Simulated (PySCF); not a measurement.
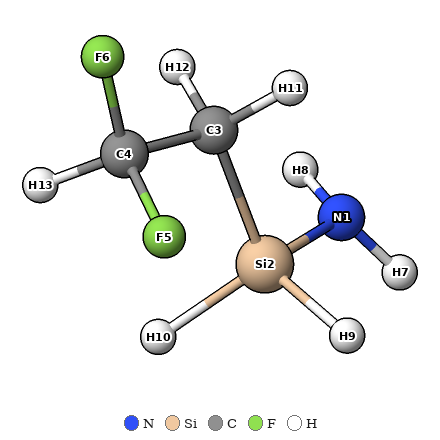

C₂H₇F₂NSi, SMILES N[SiH2]CC(F)F. Vertical core-electron binding energies by ΔSCF (SCAN, def2-TZVP on the ionised atom, pcseg-1 elsewhere, spin-free X2C; PySCF 2.14.0, at a PBE0-D3(BJ)/def2-SVP geometry (no frequency check)), gas phase, against the vacuum level. One atom of each kind was ionised; within a panel, areas follow the number of like atoms and 2j + 1 (2p levels are split by first-order spin-orbit coupling, an approximation), each panel is scaled alone, Gaussians of 0.6 eV full width. Only the regions named are shown.

Predict the Si 2p, C 1s and F 1s photoelectron lines.

Answer.
| level | atoms | binding energy (eV) |
| --- | --- | --- |
| Si 2p1/2 | Si2 | 107.9 |
| Si 2p3/2 | Si2 | 107.3 |
| C 1s | C4 | 295.9 |
| C 1s | C3 | 291.1 |
| F 1s | F5, F6 | 693.7 |

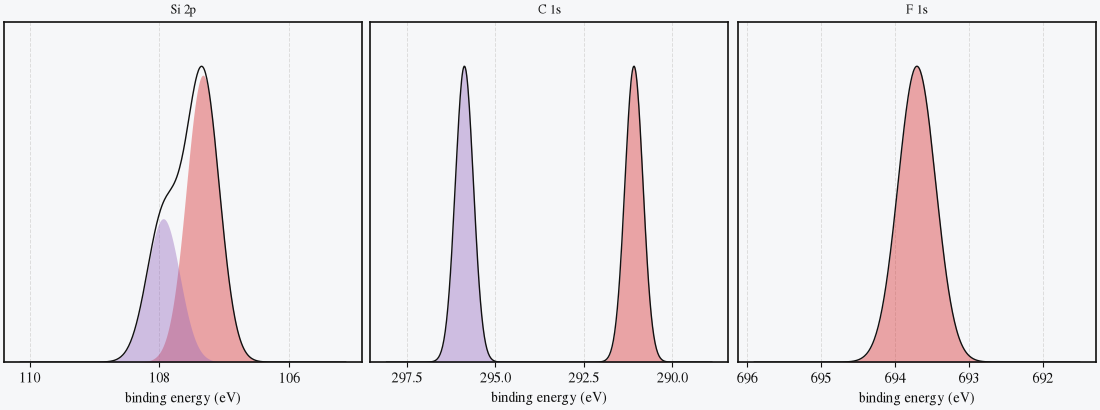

Note: one conformer of a flexible molecule.

The PySCF run behind this (13 atoms in its input) took 33 s of wall time on one thread of Arm Neoverse V2, with a peak memory of 0.55 GiB. The host was shared with other jobs, which can slow a run.
